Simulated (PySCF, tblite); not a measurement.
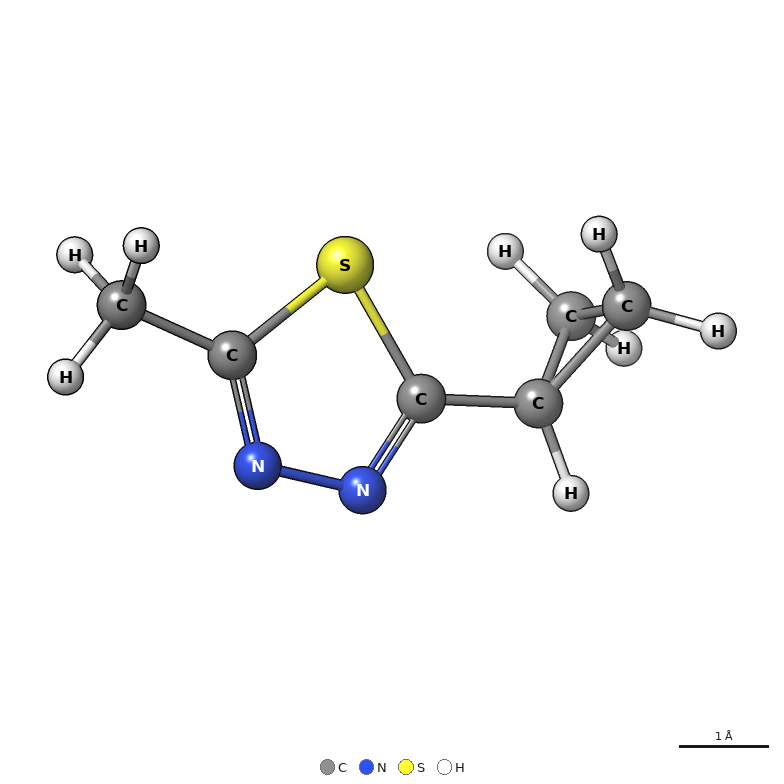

The geometry was computed by an optimisation with GFN2-xTB. A GFN2-xTB frequency run at this geometry shows a minimum.

> Which formula does it have?

C6H8N2S, 17 atoms: 6 carbon, 8 hydrogen, 2 nitrogen and 1 sulfur.

> Count the bonded pairs by element.

8 C–H, 5 C–C, 2 C–N, 2 C–S, 1 N–N.

> Write the SMILES.

Cc1nnc(C2CC2)s1

The parts below concern this one geometry. Atoms keep their numbers from picture to picture.

Shape

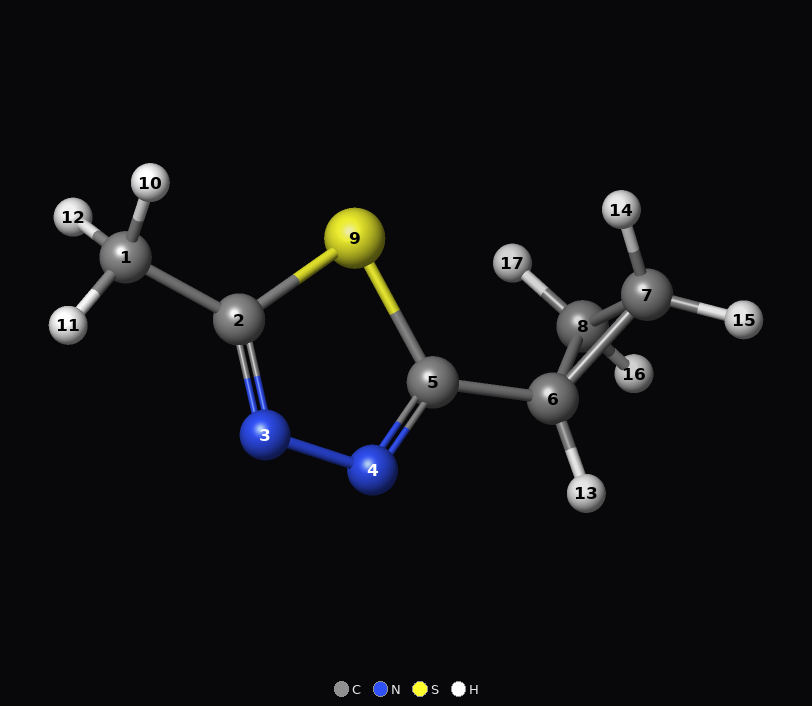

Atoms carry their numbers in the input. A GFN2-xTB frequency run at this geometry shows a minimum.

What are the angles C1–C2–S9, C2–S9–C5, N3–C2–S9, N3–N4–C5, N4–C5–S9, C5–C6–C7, C5–C6–H13, C6–C7–C8, C6–C7–H14, C6–C7–H15, C7–C6–C8, C8–C7–H14?

```csv
angle,degrees
C1–C2–S9,122.0
C2–S9–C5,85.4
N3–C2–S9,112.8
N3–N4–C5,114.4
N4–C5–S9,112.7
C5–C6–C7,120.0
C5–C6–H13,112.1
C6–C7–C8,60.4
C6–C7–H14,117.5
C6–C7–H15,117.6
C7–C6–C8,59.2
C8–C7–H14,118.3
```

NMR shielding

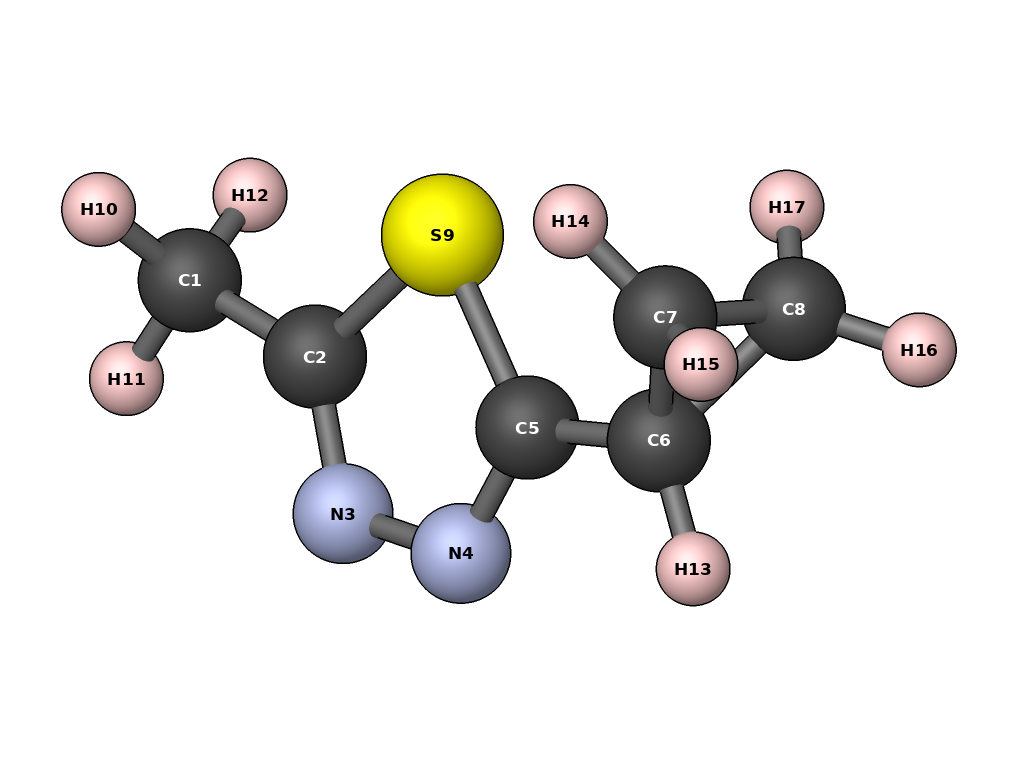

A GFN2-xTB frequency run at this geometry shows a minimum. Properties computed with GIAO PBE0/pcSseg-1 NMR shielding, non-relativistic, gas phase (PySCF 2.14.0). Principal shieldings σ11 ≤ σ22 ≤ σ33, span Ω = σ33 − σ11, skew κ = 3(σiso − σ22)/Ω.

Give the shielding tensors of the S atoms.

```json
{"atom": "S9", "σ11": "9.1", "σ22": "330.9", "σ33": "404.1", "σiso": "248.0", "Ω": "394.9", "κ": "−0.63"}
```

Shieldings and span in ppm.

Bond orders

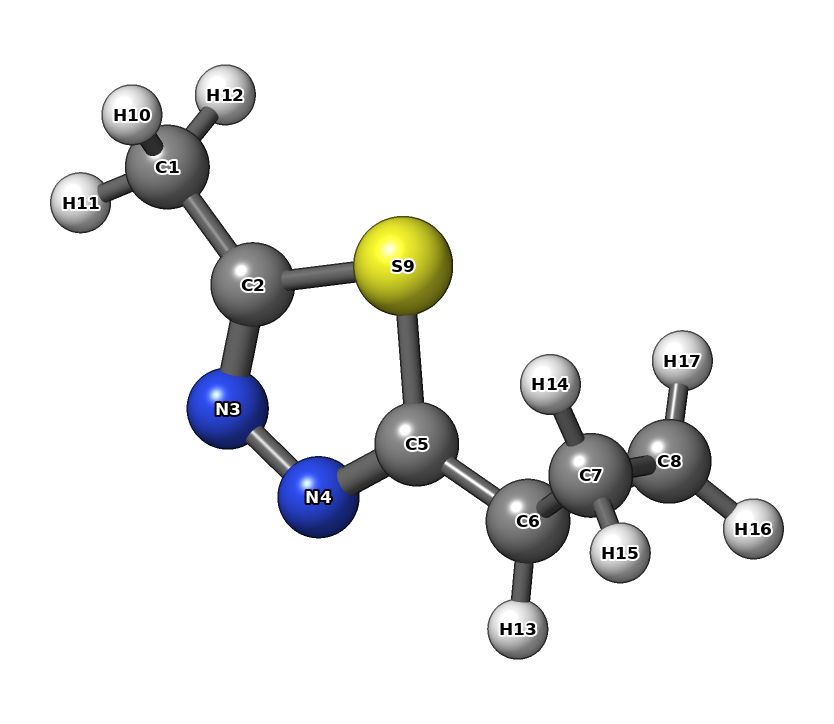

The thickness of each stick grows with its Mayer bond order. A GFN2-xTB frequency run at this geometry shows a minimum. Computed with PBE0/pcSseg-1 (PySCF 2.14.0).

List the Mayer bond orders of C1–C2, C1–H11, C1–H10, C2–N3, C2–S9, N3–N4, N4–C5, C5–C6, C5–S9, C6–C7, C6–H13, C7–C8, C7–H15, C7–H14 (one bond of each equivalent set).

```tsv
bond	Mayer order	length (Å)
C1–C2	1.03	1.478
C1–H11	0.95	1.086
C1–H10	0.94	1.089
C2–N3	1.70	1.281
C2–S9	1.07	1.762
N3–N4	1.18	1.326
N4–C5	1.68	1.285
C5–C6	1.02	1.454
C5–S9	1.05	1.763
C6–C7	0.93	1.508
C6–H13	0.94	1.082
C7–C8	0.97	1.489
C7–H15	0.95	1.079
C7–H14	0.95	1.080
```

Electronic properties

A GFN2-xTB frequency run at this geometry shows a minimum. Method: PBE0/pcSseg-1, gas phase (PySCF 2.14.0).

> What is the dipole moment?

3.29 D.

> What is the LUMO energy (Kohn–Sham orbital)?

−0.93 eV.

> What is the HOMO energy (Kohn–Sham orbital)?

−7.33 eV.

Wall-clock with 17 atoms in the input: PBE0/pcSseg-1 NMR shielding in PySCF, 35 s, on one thread of Arm Neoverse V2. The hosts were shared with other jobs.
